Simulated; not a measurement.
```xyz
6
Lattice="3.1687 0.0000 0.0000 -1.5843 2.7442 0.0000 0.0000 0.0000 23.8715" Properties=species:S:1:pos:R:3 pbc="T T T"
W     0.0000    0.0000    6.0930
S     0.0000    1.8294    7.6857
S     1.5844    0.9147    4.5000
W    -0.5281    2.1343   12.4886
S     2.6406    0.3049   14.0815
S     1.0562    1.2196   10.8957
```

A point of a scan over the structure, not its minimum; PAW files of the earlier set (soft_1).

Theory: DFT PBE+D3(BJ), scalar-relativistic, plane waves, PAW.

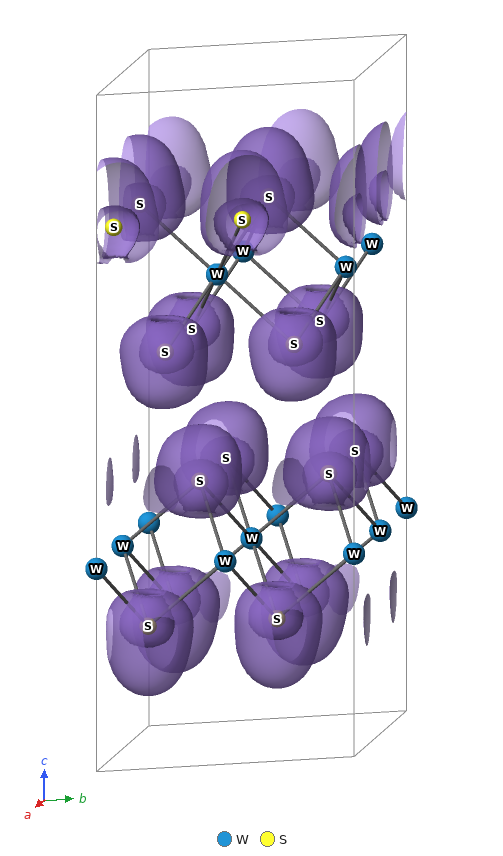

WS2 (slab). Isosurface of the electron localisation function at 0.75 (purple), seen slightly off an axis. Core shells and regions of very low density are left out. Sticks mark near contacts.

In a PAW calculation such maps are meaningful between the atoms, not at the nuclei.

> What do the ELF domains correspond to?

The surface consists of four regions wrapped around S (the valence shell of each), counted in one cell of 6 atoms. Counts are for one cell; the picture repeats the cell along the surface. Profiles from the grid: W–S (2.43 Å): the ELF peaks at about 0.85 in the valence shell of S, 0.8 Å from its nucleus, and is about 0.40 at the midpoint.

Time and hardware: the PBE+D3(BJ) single point behind this (6 atoms in its input) took 30 s (wall time) on one thread of Intel Xeon Platinum 8488C (Sapphire Rapids), with a peak memory of 0.55 GiB. The host was shared, so the time is rough. The program was a development build.
